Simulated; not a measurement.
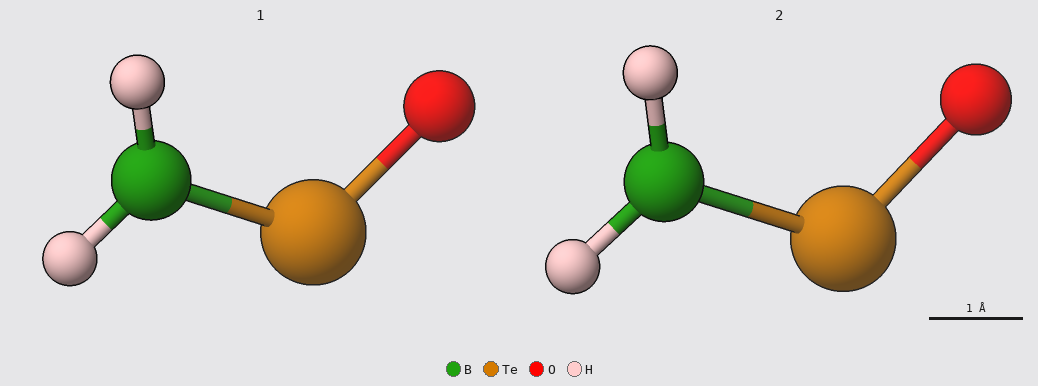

Two geometries of BH2TeO (charge −1), drawn at one scale. One is the start of a relaxation, the other its converged end. The picture is a ball-and-stick view, seen at a tilt.

Computed with RKS PBE-D4/def2-SVPD. (force threshold 0.03 eV/Å; at most 250 steps)

Which of the two is the end point?

Answer. Structure 1 is the relaxed one. Over 4 geometry steps the energy falls by 0.776 eV. The largest force component goes from 2.5 to 0.026 eV/Å. The O atom moves most after the best rigid fit: 0.21 Å. Largest moves by element: O 0.21 Å, H 0.20 Å, Te 0.16 Å, B 0.07 Å. Some distances before and after: B–Te 2.327 → 2.107 Å, O–Te 2.086 → 1.933 Å, B–H 1.345 → 1.217 Å. The run took 8 s on 2 threads of Arm Neoverse V2, on a shared host.
